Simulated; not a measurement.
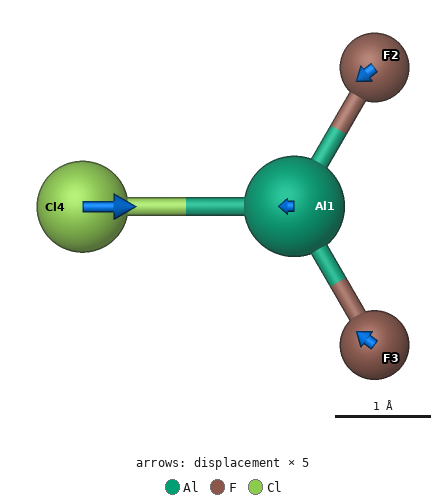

This is a relaxation of AlClF₂. The starting structure is drawn; blue arrows show the displacements, 5 times their true length. The two geometries are superimposed by the best rigid fit.

Style: ball-and-stick. Shown at a tilt.

The run prepares the start of a later molecular dynamics calculation, from a guessed geometry.

Level of theory: RKS PBE-D4/def2-SVP.

Input file:
```yaml
crystal:
  periodic: [false, false, false]
  atoms:
    - { symbol: Al, position_ang: [0.0, 0.0, 0.0] }
    - { symbol: F, position_ang: [0.0, 0.0, 1.69] }
    - { symbol: F, position_ang: [1.4635, 0.0, -0.845] }
    - { symbol: Cl, position_ang: [-1.9312, 0.0, -1.115] }
basis:
  gaussian: { orbitals: def2-SVP }
hamiltonian:
  xc: pbe
  dispersion: d4
relax:
  f_tol: 0.02
  max_steps: 40
output:
  orbitals: {}
```

Launched with:
```bash
dft run input.yaml --threads 1 --pin off --max-ram 2048MiB --backend cpu --events-out ev --progress --plain --runs-dir out
```

**What did the optimiser do to the structure, and how much energy did it gain?**

Cl4 moves most after the best rigid fit: 0.11 Å. By element the largest moves are Cl 0.11 Å, F 0.05 Å, Al 0.03 Å. Among the contacts that change: Al1–Cl4 2.230 → 2.080 Å, Al1–F2 1.690 → 1.661 Å. The energy falls by 18.4 kJ/mol in 4 accepted moves (5 points after the start). The largest force component goes from 1.7 to 0.009 eV/Å. The line search rejected the trial step at point 4 of the run, counted from 0. Cost: 5.4 s on 1 thread of Intel(R) Xeon(R) 6975P-C (Granite Rapids), with other jobs on the host, peak memory 0.13 GiB.
